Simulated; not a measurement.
## Slab bands of Cd(0001), 11 layers

Wanted: the bands of Cd(0001), 11 layers, and its levels against the vacuum.

Calculated with an electronic-structure code; plane-wave DFT, PBE, built-in PAW, in the first sound run; inputs show where later runs differ.

## (1) Set-up

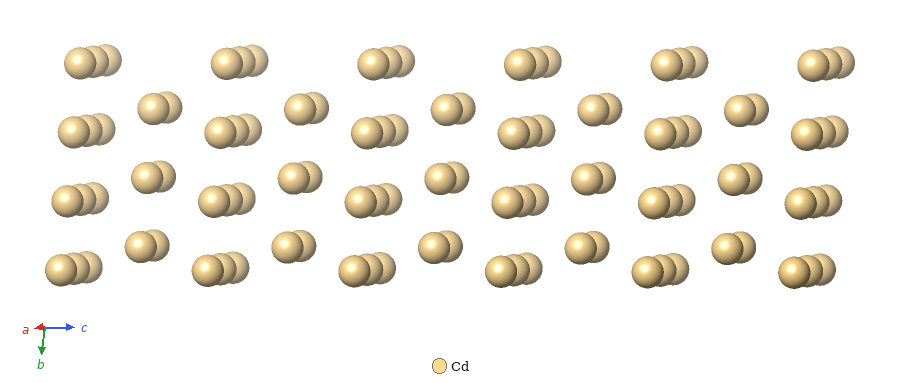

The cell as given, from the side, with the c axis across the page (cadmium orange). 2×3×1 cells are drawn. Some periodic images of atoms are drawn too.

The cell holds 11 atoms: 11 Cd. Its edges and angles: a = 2.980 Å, b = 2.980 Å, c = 46.101 Å, α = 90.0°, β = 90.0°, γ = 60.0°. Vacuum lies along c.

## (2) Relaxation

The structure is relaxed first, because levels and dipoles at a surface follow the positions of the outer atoms.

File input.yaml:

```yaml
crystal:
  lattice:
    - [2.98, 0.0, 0.0]
    - [1.49, 2.5807557033, 0.0]
    - [0.0, 0.0, 46.1014]
  atoms:
    - { symbol: Cd, position: [0.0, 0.0, 0.1952218371] }
    - { symbol: Cd, position: [0.6666666667, 0.6666666667, 0.2561774697] }
    - { symbol: Cd, position: [0.0, 0.0, 0.3171331022] }
    - { symbol: Cd, position: [0.6666666667, 0.6666666667, 0.3780887348] }
    - { symbol: Cd, position: [0.0, 0.0, 0.4390443674] }
    - { symbol: Cd, position: [0.6666666667, 0.6666666667, 0.5] }
    - { symbol: Cd, position: [0.0, 0.0, 0.5609556326] }
    - { symbol: Cd, position: [0.6666666667, 0.6666666667, 0.6219112652] }
    - { symbol: Cd, position: [0.0, 0.0, 0.6828668978] }
    - { symbol: Cd, position: [0.6666666667, 0.6666666667, 0.7438225303] }
    - { symbol: Cd, position: [0.0, 0.0, 0.8047781629] }
kpoints:
  mp_grid: { grid: [18, 18, 1] }
hamiltonian:
  xc: pbe
scf:
  occupations: { method: fermi_dirac, width: 0.1 }
  convergence: { dr2_threshold: 1.0e-08 }
efield:
  axis: 3
  dipole_correction: true
  ramp_position: 0.97
  ramp_width: 0.06
relax:
  f_tol: 0.01
  max_steps: 60
  constraints: [{ sites: [3, 4, 5, 6, 7] }]
output:
  write_potential: true
  write_density: true
  volumetric_format: npy
```

Command:

```
dft run input.yaml --threads 4 --pin off --max-ram 12288MiB --backend cpu --events-out ev --progress --plain --runs-dir out
```

Numbers of over 12 decimals in the logs are rounded to 6 here.

The program printed:

```text
Engine: dft, aarch64-unknown-linux-gnu
Pseudopotentials: kind: paw
Pseudopotential: Cd, paw, valence charge 20, recommended cutoff 420 eV (normal), Cd.paw
Functional definition: PBE
  parameter kappa = 0.804
  parameter beta = 0.066725
  exchange = pbe_x(kappa = kappa, mu = beta*pi^2/3)
  correlation = pbe_c(beta = beta)
Crystal: 11 atoms, lattice volume = 354.550 Å³
Basis set: ecut = 420 eV, 6743 PW (Γ), exchange–correlation on 40×40×640 points (8 copies of the dense FFT grid, shifted against one another)
Bands: 132, of which v1, the nominal top of the filled ones, is band 110 counted from 1 (109 counted from 0)
Symmetry: 6 space group operations
k-points: 37 of 324 (time reversal used)
Non-local potential: Cd, projectors of the file, l = 0: 3, l = 1: 2, l = 2: 2, l = 3: 1
PAW form: soft (Blöchl's): semilocal exchange-correlation on the pseudo side does not see the compensation charge
PAW one-centre angular grid: Cd, 590 points (default); XC on 64 Gauss nodes
Initial density: superposition of atomic densities (neutral atoms: chi_scale 0, normalization atom), corrected by the library's trained network
Initial wavefunctions: pseudopotential atomic-orbital guess
Functional: x = pbe(κ = 0.804, μ = 0.219515), c = pbe(β = 0.066725)
SCF iter   1: F=—  HF=-90798.765079 eV  |F-HF|=—  |Δ(HF+E_count)|=         —  Δρ=1.21e-3  dr2=2.19e-1  ethr=1.77e-3  p=-0.000 e·Å  D=-7.37e-14 V/Å  ΔV_dip=0.00 eV  dr2_dipole=1.70e-8  V_vac-E_F(+/−)=3.86/3.86 eV  ⟨swp⟩=7.0  Hψ=17715  notcnv=0  defer=148
efield: sawtooth ramp at fractional position 0.9700 (set: `efield.ramp_position`, or a place that a band, a saddle search or an elastic batch's reference lends), width 0.0600; the density the first Hamiltonian is built on has a dipole p = -0.000 e·Å; the dipole correction subtracts the counter field D = -7.37e-14 V/Å, which shifts the + side's vacuum level by +0.00 eV against the − side's; the planar-averaged density in the ramp window peaks in size at 3.4e-5 e/Å³
preconditioner: auto → LDOS  [metal: Δε(μ)=0.051 eV  Ē_g=12.683 eV  σ=0.100 eV  W_gap=0.13  n_scr=90 (ndim 8)  ℏωp=22.7 eV  f_vac=0.323  D(μ)=2.74/eV (n_scr^D=16)  β→1.0]
SCF iter   2: F=—  HF=-90798.750049 eV  |F-HF|=—  |Δ(HF+E_count)|=   1.50e-2  Δρ=8.78e-4  dr2=3.19e-3  ethr=9.97e-5  p=0.000 e·Å  D=4.37e-6 V/Å  ΔV_dip=-0.00 eV  dr2_dipole=5.06e-9  V_vac-E_F(+/−)=3.85/3.85 eV  ⟨swp⟩=2.0  Hψ=7957  notcnv=0  defer=214
SCF iter   3: F=—  HF=-90798.749970 eV  |F-HF|=—  |Δ(HF+E_count)|=   7.92e-5  Δρ=8.22e-4  dr2=2.48e-3  ethr=1.45e-6  p=-0.000 e·Å  D=-6.11e-7 V/Å  ΔV_dip=0.00 eV  dr2_dipole=3.35e-10  V_vac-E_F(+/−)=3.84/3.84 eV  ⟨swp⟩=2.2  Hψ=8488  notcnv=0  defer=214
SCF iter   4: F=—  HF=-90798.749297 eV  |F-HF|=—  |Δ(HF+E_count)|=   6.73e-4  Δρ=8.66e-5  dr2=2.47e-5  ethr=1.13e-6  p=0.000 e·Å  D=5.23e-7 V/Å  ΔV_dip=-0.00 eV  dr2_dipole=2.64e-11  V_vac-E_F(+/−)=3.84/3.84 eV  ⟨swp⟩=2.0  Hψ=8369  notcnv=0  defer=214
SCF iter   5: F=—  HF=-90798.749278 eV  |F-HF|=—  |Δ(HF+E_count)|=   1.87e-5  Δρ=1.91e-5  dr2=1.16e-6  ethr=1.12e-8  p=0.000 e·Å  D=2.36e-7 V/Å  ΔV_dip=-0.00 eV  dr2_dipole=2.59e-12  V_vac-E_F(+/−)=3.84/3.84 eV  ⟨swp⟩=2.4  Hψ=8449  notcnv=0  defer=214
SCF iter   6: F=—  HF=-90798.749515 eV  |F-HF|=—  |Δ(HF+E_count)|=   2.37e-4  Δρ=5.39e-6  dr2=1.69e-7  ethr=5.26e-10  p=0.000 e·Å  D=6.90e-8 V/Å  ΔV_dip=-0.00 eV  dr2_dipole=9.75e-13  V_vac-E_F(+/−)=3.84/3.84 eV  ⟨swp⟩=2.5  Hψ=7591  notcnv=0  defer=214
SCF iter   7: F=—  HF=-90798.749515 eV  |F-HF|=—  |Δ(HF+E_count)|=   5.50e-8  Δρ=1.56e-6  dr2=1.10e-8  ethr=7.70e-11  p=0.000 e·Å  D=2.29e-8 V/Å  ΔV_dip=-0.00 eV  dr2_dipole=3.22e-12  V_vac-E_F(+/−)=3.84/3.84 eV  ⟨swp⟩=2.0  Hψ=7848  notcnv=0  defer=214
SCF iter   8: F=-90798.749515 eV  HF=-90798.749515 eV  |F-HF|=2.18e-10  |Δ(HF+E_count)|=   5.85e-9  Δρ=5.30e-7  dr2=1.04e-9  ethr=4.55e-12  p=0.000 e·Å  D=2.95e-9 V/Å  ΔV_dip=-0.00 eV  dr2_dipole=3.02e-13  V_vac-E_F(+/−)=3.84/3.84 eV  ⟨swp⟩=8.0  Hψ=26340  notcnv=0
SCF 1 converged in 8 iterations: F = -90798.749515 eV  dr2 = 1.04e-9
  greatest PAW one-centre occupation: 1.000 electrons in one spin orbital (limit 2), on the Cd atom at site 1 (counted from 0), in its partial waves of l = 0
relax step   1: F+E_penalty+E_count = -90798.74951508 eV  Δ(F+E_penalty+E_count) = +0.000e0 eV  max|allowed force component| = 1.034e-1 eV/Å  Δτ_max = 0.0000 Å  (8 SCF iters, accepted)
Initial density: handed on by an earlier stage of this run
Initial wavefunctions: those handed on with the density
iter 1 solved again at ethr=1.39e-5 eV; its pass at ethr=3.10e-3 eV (dr2=3.06e-2 eV) is discarded
SCF iter   1: F=—  HF=-90798.776584 eV  |F-HF|=—  |Δ(HF+E_count)|=         —  Δρ=2.87e-3  dr2=2.81e-2  ethr=1.39e-5  p=0.000 e·Å  D=2.95e-9 V/Å  ΔV_dip=-0.00 eV  dr2_dipole=6.80e-13  V_vac-E_F(+/−)=3.85/3.85 eV  ⟨swp⟩=2.1  Hψ=18725  notcnv=0  defer=256
efield: sawtooth ramp at fractional position 0.9700 (set: `efield.ramp_position`, or a place that a band, a saddle search or an elastic batch's reference lends), width 0.0600; the density the first Hamiltonian is built on has a dipole p = 0.000 e·Å; the dipole correction subtracts the counter field D = 2.95e-9 V/Å, which shifts the + side's vacuum level by -0.00 eV against the − side's; the planar-averaged density in the ramp window peaks in size at 2.0e-7 e/Å³
preconditioner: auto → LDOS  [metal: Δε(μ)=0.022 eV  Ē_g=12.656 eV  σ=0.100 eV  W_gap=0.06  n_scr=90 (ndim 8)  ℏωp=22.7 eV  f_vac=0.314  D(μ)=2.71/eV (n_scr^D=16)  β→1.0]
SCF iter   2: F=—  HF=-90798.781645 eV  |F-HF|=—  |Δ(HF+E_count)|=   5.06e-3  Δρ=1.52e-3  dr2=2.28e-2  ethr=1.28e-5  p=0.000 e·Å  D=2.15e-8 V/Å  ΔV_dip=-0.00 eV  dr2_dipole=7.07e-13  V_vac-E_F(+/−)=3.79/3.79 eV  ⟨swp⟩=2.0  Hψ=7521  notcnv=0  defer=256
SCF iter   3: F=—  HF=-90798.778230 eV  |F-HF|=—  |Δ(HF+E_count)|=   3.42e-3  Δρ=3.31e-4  dr2=4.98e-4  ethr=1.03e-5  p=0.000 e·Å  D=1.53e-8 V/Å  ΔV_dip=-0.00 eV  dr2_dipole=1.71e-12  V_vac-E_F(+/−)=3.82/3.82 eV  ⟨swp⟩=2.0  Hψ=6921  notcnv=0  defer=256
SCF iter   4: F=—  HF=-90798.778344 eV  |F-HF|=—  |Δ(HF+E_count)|=   1.14e-4  Δρ=1.58e-4  dr2=1.08e-4  ethr=2.26e-7  p=0.000 e·Å  D=9.37e-9 V/Å  ΔV_dip=-0.00 eV  dr2_dipole=7.05e-14  V_vac-E_F(+/−)=3.81/3.81 eV  ⟨swp⟩=2.1  Hψ=7317  notcnv=0  defer=256
SCF iter   5: F=—  HF=-90798.778307 eV  |F-HF|=—  |Δ(HF+E_count)|=   3.63e-5  Δρ=4.50e-5  dr2=1.04e-5  ethr=4.89e-8  p=-0.000 e·Å  D=-1.74e-8 V/Å  ΔV_dip=0.00 eV  dr2_dipole=6.11e-12  V_vac-E_F(+/−)=3.82/3.82 eV  ⟨swp⟩=2.0  Hψ=8182  notcnv=0  defer=256
[...]
SCF iter   5: F=—  HF=-90798.786681 eV  |F-HF|=—  |Δ(HF+E_count)|=   8.00e-6  Δρ=4.52e-5  dr2=8.63e-6  ethr=4.63e-8  p=0.000 e·Å  D=7.78e-9 V/Å  ΔV_dip=-0.00 eV  dr2_dipole=1.69e-15  V_vac-E_F(+/−)=3.81/3.81 eV  ⟨swp⟩=2.0  Hψ=7966  notcnv=0  defer=314
SCF iter   6: F=—  HF=-90798.786892 eV  |F-HF|=—  |Δ(HF+E_count)|=   2.11e-4  Δρ=7.46e-6  dr2=1.14e-7  ethr=3.92e-9  p=0.000 e·Å  D=7.49e-9 V/Å  ΔV_dip=-0.00 eV  dr2_dipole=2.71e-12  V_vac-E_F(+/−)=3.81/3.81 eV  ⟨swp⟩=2.5  Hψ=7491  notcnv=0  defer=313
SCF iter   7: F=—  HF=-90798.786892 eV  |F-HF|=—  |Δ(HF+E_count)|=   1.68e-7  Δρ=2.56e-6  dr2=2.31e-8  ethr=5.20e-11  p=-0.000 e·Å  D=-1.23e-8 V/Å  ΔV_dip=0.00 eV  dr2_dipole=1.24e-12  V_vac-E_F(+/−)=3.81/3.81 eV  ⟨swp⟩=2.5  Hψ=8205  notcnv=0  defer=313
SCF iter   8: F=-90798.786892 eV  HF=-90798.786892 eV  |F-HF|=3.78e-10  |Δ(HF+E_count)|=   2.05e-8  Δρ=4.44e-7  dr2=8.91e-10  ethr=4.55e-12  p=-0.000 e·Å  D=-4.72e-9 V/Å  ΔV_dip=0.00 eV  dr2_dipole=3.30e-13  V_vac-E_F(+/−)=3.81/3.81 eV  ⟨swp⟩=8.1  Hψ=27530  notcnv=0
SCF 3 converged in 8 iterations: F = -90798.786892 eV  dr2 = 8.91e-10
relax step   3: F+E_penalty+E_count = -90798.78689214 eV  Δ(F+E_penalty+E_count) = -8.325e-3 eV  max|allowed force component| = 1.195e-2 eV/Å  Δτ_max = 0.1562 Å  (8 SCF iters, accepted)
SCF iter   1: F=—  HF=-90798.786851 eV  |F-HF|=—  |Δ(HF+E_count)|=         —  Δρ=3.12e-4  dr2=3.83e-4  ethr=1.56e-6  p=-0.000 e·Å  D=-4.72e-9 V/Å  ΔV_dip=0.00 eV  dr2_dipole=8.60e-14  V_vac-E_F(+/−)=3.82/3.82 eV  ⟨swp⟩=4.9  Hψ=10585  notcnv=0  defer=331
efield: sawtooth ramp at fractional position 0.9700 (set: `efield.ramp_position`, or a place that a band, a saddle search or an elastic batch's reference lends), width 0.0600; the density the first Hamiltonian is built on has a dipole p = -0.000 e·Å; the dipole correction subtracts the counter field D = -4.72e-9 V/Å, which shifts the + side's vacuum level by +0.00 eV against the − side's; the planar-averaged density in the ramp window peaks in size at 3.1e-7 e/Å³
preconditioner: auto → LDOS  [metal: Δε(μ)=0.022 eV  Ē_g=12.614 eV  σ=0.100 eV  W_gap=0.06  n_scr=90 (ndim 8)  ℏωp=22.7 eV  f_vac=0.306  D(μ)=2.69/eV (n_scr^D=16)  β→1.0]
SCF iter   2: F=—  HF=-90798.786863 eV  |F-HF|=—  |Δ(HF+E_count)|=   1.18e-5  Δρ=1.59e-4  dr2=2.26e-4  ethr=1.74e-7  p=-0.000 e·Å  D=-5.11e-8 V/Å  ΔV_dip=0.00 eV  dr2_dipole=2.35e-12  V_vac-E_F(+/−)=3.80/3.80 eV  ⟨swp⟩=2.0  Hψ=8021  notcnv=0  defer=331
SCF iter   3: F=—  HF=-90798.786817 eV  |F-HF|=—  |Δ(HF+E_count)|=   4.66e-5  Δρ=4.75e-5  dr2=8.77e-6  ethr=1.03e-7  p=-0.000 e·Å  D=-4.21e-8 V/Å  ΔV_dip=0.00 eV  dr2_dipole=6.42e-13  V_vac-E_F(+/−)=3.81/3.81 eV  ⟨swp⟩=2.0  Hψ=6811  notcnv=0  defer=331
SCF iter   4: F=—  HF=-90798.787093 eV  |F-HF|=—  |Δ(HF+E_count)|=   2.77e-4  Δρ=2.22e-5  dr2=1.95e-6  ethr=3.99e-9  p=0.000 e·Å  D=6.15e-9 V/Å  ΔV_dip=-0.00 eV  dr2_dipole=4.97e-13  V_vac-E_F(+/−)=3.81/3.81 eV  ⟨swp⟩=2.9  Hψ=8799  notcnv=0  defer=331
SCF iter   5: F=—  HF=-90798.787093 eV  |F-HF|=—  |Δ(HF+E_count)|=   3.29e-7  Δρ=4.60e-6  dr2=1.66e-7  ethr=8.89e-10  p=-0.000 e·Å  D=-2.42e-9 V/Å  ΔV_dip=0.00 eV  dr2_dipole=2.32e-13  V_vac-E_F(+/−)=3.81/3.81 eV  ⟨swp⟩=2.1  Hψ=8298  notcnv=0  defer=331
SCF iter   6: F=-90798.787093 eV  HF=-90798.787093 eV  |F-HF|=3.36e-9  |Δ(HF+E_count)|=   2.09e-8  Δρ=1.05e-6  dr2=5.88e-9  ethr=4.55e-12  p=0.000 e·Å  D=1.52e-9 V/Å  ΔV_dip=-0.00 eV  dr2_dipole=1.72e-14  V_vac-E_F(+/−)=3.81/3.81 eV  ⟨swp⟩=7.0  Hψ=31364  notcnv=0
SCF 4 converged in 6 iterations: F = -90798.787093 eV  dr2 = 5.88e-9
relax step   4: F+E_penalty+E_count = -90798.78709294 eV  Δ(F+E_penalty+E_count) = -2.008e-4 eV  max|allowed force component| = 6.400e-3 eV/Å  Δτ_max = 0.0238 Å  (6 SCF iters, accepted)
NSCF: frozen V_eff on 37 k-points
the band table was solved once a step of the walk had ended and its energy, with any forces and stress, was formed, with the checks that follow a solve (22449 applications of the Hamiltonian). They found nothing against the state; the energy, forces and stress were not computed again (output.eigenvalues in the input reference)
WARN: The output density's exchange-correlation potential varies sharply where the density is thin. Do not read a vacuum level from v_tot or v_xc, or from such a field of the output density. On a cell that repeats whose density bears no net charge and no dipole along the vacuum's axis use v_es (v_loc + v_h of the components); under efield.dipole_correction with no amplitude use v_es + v_field, which holds any externa [...]
SCF converged after 6 iterations
Free energy (F): -90798.787093 eV
Harris-Foulkes:  -90798.787093 eV  (|F-HF|=3.36e-9)
Internal energy: -90798.696943 eV  (E = F + TS)
E sigma→0 (E₀):  -90798.742018 eV
Entropy (-TS):   -0.090150 eV (-8.195 meV/atom)
Fermi energy:    8.580189 eV
Dipole field:    D = 0.000000 V/Å  (p = 0.000000 e·Å, saw-weighted, corrected)
Work function:   Φ+ = 3.8081 eV   Φ− = 3.8081 eV
Levels:          The Fermi level and band energies are counted from a zero that moves with the ramp; work functions are not
--- Per-component energies (eV) ---
  E_band       = -5671.774419
  E_kinetic    = 5552.102650
  E_local      = -473032.336502  (includes V_loc(G=0)·N_el)
  E_nonlocal   = 351.733206
  E_hartree    = 234909.876544
  E_xc         = -1948.601461
  E_vxc        = -2444.139460  (∫ρ·V_xc dr)
  E_paw        = -44901.220941  (= ΣΔE_a)
  E_vpaw       = -5918.928450  (= ΣTr[D̂ρ^β])
  E_aug_tail   = 0.000156  (compensation charges beyond the density's cutoff)
  E_efield     = 0.000000  (sawtooth field / dipole correction)
  E_vefield    = 0.000000  (∫n·V_field dr)
  E_ewald      = 188269.749406
  E_smearing   = -0.090150  (= −TS)
  E_closure    = -0.000000  (closes the sum)
  Σ components = -90798.787093   (vs F -90798.787093, Δ=0.00e0)
--- Forces (eV/Å), atoms counted from 1 ---
  atom   1  Cd     0.00000000    -0.00000000     0.00250753
  atom   2  Cd    -0.00000000     0.00000000    -0.00640009
  atom   3  Cd     0.00000000    -0.00000000     0.00472901
  atom   4  Cd    -0.00000000     0.00000000    -0.12819513
  atom   5  Cd     0.00000000    -0.00000000     0.01044155
  atom   6  Cd    -0.00000000     0.00000000     0.00000004
  atom   7  Cd     0.00000000    -0.00000000    -0.01044160
  atom   8  Cd    -0.00000000     0.00000000     0.12819508
  atom   9  Cd     0.00000000    -0.00000000    -0.00472913
  atom  10  Cd    -0.00000000     0.00000000     0.00640014
  atom  11  Cd     0.00000000    -0.00000000    -0.00250756
  max |Σ_I F_I| component: 1.36e-7 eV/Å
--- Band table (eV; the first three rows and the last of 37) ---
  k-point 0: bands = [... 106 lower, 2.6250, 3.3347, 3.9929, 4.8655, 5.9299, 6.8812, 7.7719, 8.8572, ... 18 higher]
  k-point 1: bands = [... 106 lower, 2.7061, 3.4117, 4.0655, 4.9258, 6.0391, 6.9703, 7.8573, 8.9372, ... 18 higher]
  k-point 2: bands = [... 106 lower, 2.9415, 3.6366, 4.2779, 5.1054, 6.3584, 7.2363, 8.1116, 9.1755, ... 18 higher]
  k-point 36: bands = [... 106 lower, 9.2964, 9.3081, 9.3596, 9.5521, 9.5729, 9.7826, 9.7918, 9.9666, ... 18 higher]
--- Relaxed structure (4 steps of the walk, 4 accepted, 0 SCFs on fresh bases) ---
  F+E_penalty+E_count = -90798.78709294 eV   max|allowed force component| = 6.400e-3 eV/Å
  atoms:
    - { symbol: Cd, position: [0, 0, 0.187153] }
    - { symbol: Cd, position: [0.666667, 0.666667, 0.250641] }
    - { symbol: Cd, position: [0, 0, 0.313477] }
    - { symbol: Cd, position: [0.666667, 0.666667, 0.378089] }
    - { symbol: Cd, position: [0.0, 0.0, 0.439044] }
    - { symbol: Cd, position: [0.666667, 0.666667, 0.500000] }
    - { symbol: Cd, position: [0.0, 0.0, 0.560956] }
    - { symbol: Cd, position: [0.666667, 0.666667, 0.621911] }
    - { symbol: Cd, position: [0, 0, 0.686523] }
    - { symbol: Cd, position: [0.666667, 0.666667, 0.749359] }
    - { symbol: Cd, position: [0, 0, 0.812847] }
```

The job ended after 2.9 min (4 threads of Arm Neoverse V2, shared host; peak memory 1.9 GiB; 12 min of CPU time).

Step by step:

| step | energy less that of the first step (eV) | largest force component (eV/Å) |
| --- | --- | --- |
| 1 | 0.0000 | 0.1034 |
| 2 | -0.0291 | 0.0323 |
| 3 | -0.0374 | 0.0119 |
| 4 | -0.0376 | 0.0064 |

Forces are held to the 6 operations that the run works with; a distortion that breaks them can't arise in this run.

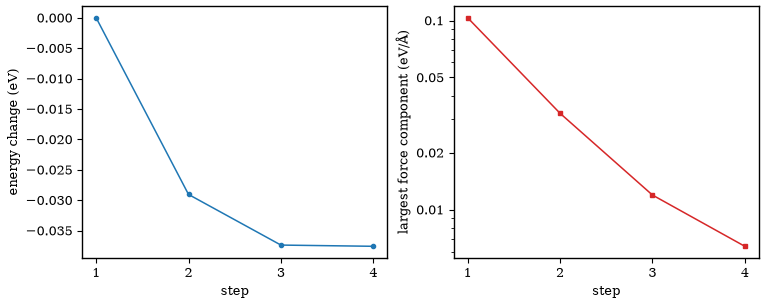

Energy and largest force along the relaxation.

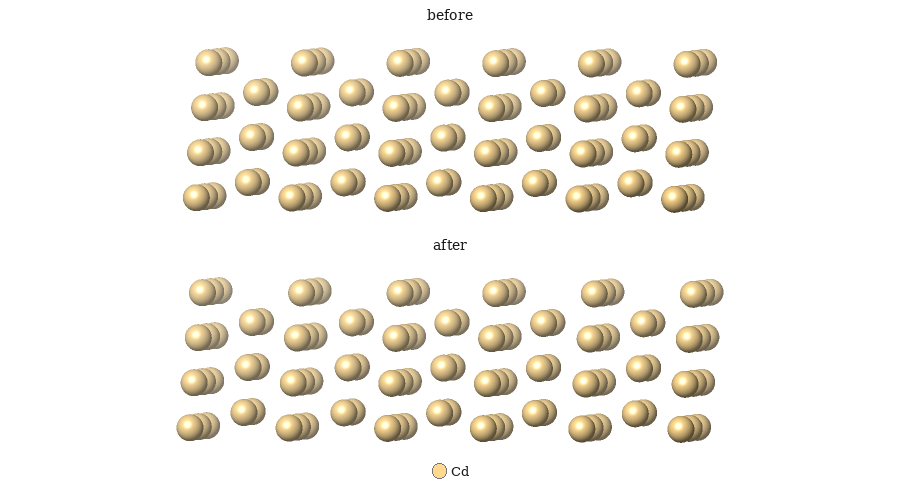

The structure before and after the relaxation, drawn at the same scale.

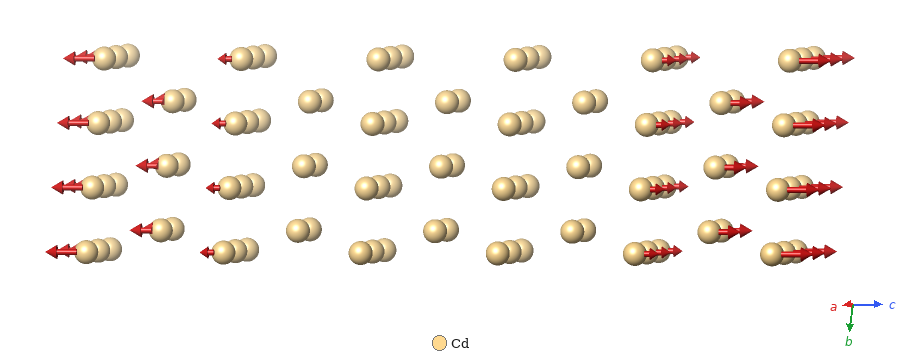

Displacements in the relaxation, exaggerated; the longest in the cell stands for 0.37 Å. 2×3×1 cells are drawn. Some periodic images of atoms are drawn too.

The atoms that moved most (Å):

| atom | dx | dy | dz | length |
| --- | --- | --- | --- | --- |
| Cd1 | 0.000 | 0.000 | -0.372 | 0.372 |
| Cd11 | 0.000 | 0.000 | 0.372 | 0.372 |
| Cd2 | 0.000 | 0.000 | -0.255 | 0.255 |
| Cd10 | 0.000 | 0.000 | 0.255 | 0.255 |
| Cd9 | 0.000 | 0.000 | 0.169 | 0.169 |
| Cd3 | 0.000 | 0.000 | -0.169 | 0.169 |

Final coordinates:

```cif
data_structure
_symmetry_space_group_name_H-M 'P 1'
_symmetry_Int_Tables_number 1
_cell_length_a 2.9800
_cell_length_b 2.9800
_cell_length_c 46.1014
_cell_angle_alpha 90.000
_cell_angle_beta 90.000
_cell_angle_gamma 60.000
_cell_volume 354.55
loop_
_atom_site_label
_atom_site_type_symbol
_atom_site_fract_x
_atom_site_fract_y
_atom_site_fract_z
_atom_site_occupancy
Cd1 Cd 0.00000 0.00000 0.18715 1
Cd2 Cd 0.66667 0.66667 0.25064 1
Cd3 Cd 0.00000 0.00000 0.31348 1
Cd4 Cd 0.66667 0.66667 0.37809 1
Cd5 Cd 0.00000 0.00000 0.43904 1
Cd6 Cd 0.66667 0.66667 0.50000 1
Cd7 Cd 0.00000 0.00000 0.56096 1
Cd8 Cd 0.66667 0.66667 0.62191 1
Cd9 Cd 0.00000 0.00000 0.68652 1
Cd10 Cd 0.66667 0.66667 0.74936 1
Cd11 Cd 0.00000 0.00000 0.81285 1
```

Numbers from this step:

* energy at zero smearing: -90798.7420 eV
* work function, upper face: 3.808 eV

The relaxation took 4 steps and lowered the energy by 0.038 eV; the largest force on the free atoms ends at 0.0064 eV/Å.

The work function of the upper face is 3.81 eV.

(Continued in part 2 of 3.)

[Logs are printed without paths, hosts, clocks, repeated set-up lines and the standing remarks that a program may print on its own settings, such as how far it seeks lower states.]

[Hosts, paths, dates, database ids (printed as entryN), source tags and the programs' standing remarks are cut or masked in the printed files.]

[Maps of the electrostatic potential energy from the program leave out the sawtooth potential of an applied field or a dipole correction, so their vacuum need not be flat; planar profiles and work functions include it.]
